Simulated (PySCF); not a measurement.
## Electronic structure of C5H10 (SMILES [CH2][CH+]C(C)C) (charge +1, doublet) in real space

The calculation's input:

```
{"job": {"kind": "epr", "basis": "pcH-1"}, "charge": 1, "multiplicity": 2}
C      2.180059     0.101522    -0.179295
C      1.054733    -0.621877    -0.086549
C     -0.290297    -0.106329     0.286955
C     -0.570819     1.348714    -0.004390
C     -1.441688    -1.036489    -0.025500
H      2.271151     1.109586     0.198868
H      3.064714    -0.297119    -0.654195
H      1.087440    -1.688418    -0.286718
H     -0.174790    -0.177538     1.399026
H      0.209213     2.005877     0.375140
H     -1.528209     1.648904     0.415688
H     -0.631136     1.517855    -1.081959
H     -1.633554    -1.036095    -1.101818
H     -2.363582    -0.699300     0.445879
H     -1.237649    -2.061305     0.276956
```

Command:

```sh
OMP_NUM_THREADS=1 python probes_run.py task.json out
```

Geometry: GFN2-xTB.

These are results of UKS B3LYP, pcH-1 on C H, non-relativistic, mean-field spin-orbit, GIAO in PySCF 2.14.0, density-fitted response routines, not measurements.

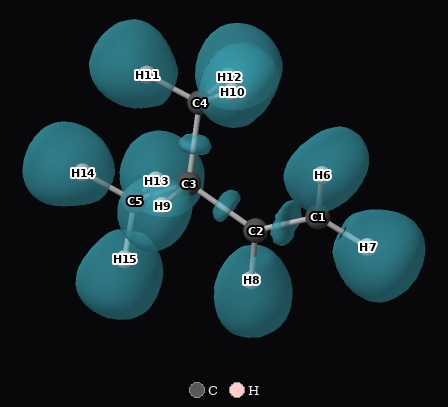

Figure 1. Isosurface of the electron localisation function at 0.9 (cyan), seen at a tilt. Core shells and regions of very low density are left out.

> Identify the bonds, lone pairs and shells in this picture.

At this value the surface marks out four regions between bonded C–C atoms (shared pairs) and ten regions around hydrogen nuclei. Along the contacts the grid gives the following. C–C (1.34 Å): the ELF peaks at about 0.95 between the atoms: a multiple bond. C–H (1.08 Å): the ELF climbs to about 1 towards the hydrogen, as it does in any bond to H: a covalent bond by its length.

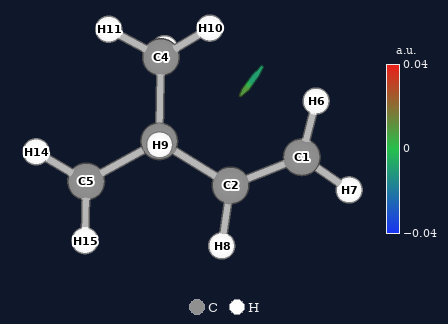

Figure 2. Non-covalent interaction (NCI) plot: the surface where the reduced density gradient is 0.4, for densities under 0.05 a.u., coloured by sign(λ₂)ρ; seen across its widest extent.

> What holds or crowds the atoms apart from the covalent bonds?

Near H10, H6 and C1: mostly steric crowding (olive to red).

Timing: the PySCF run behind this (15 atoms in its input) took 30 s on one thread of Arm Neoverse V2, with a peak memory of 0.81 GiB. The host was shared, so the time is rough.
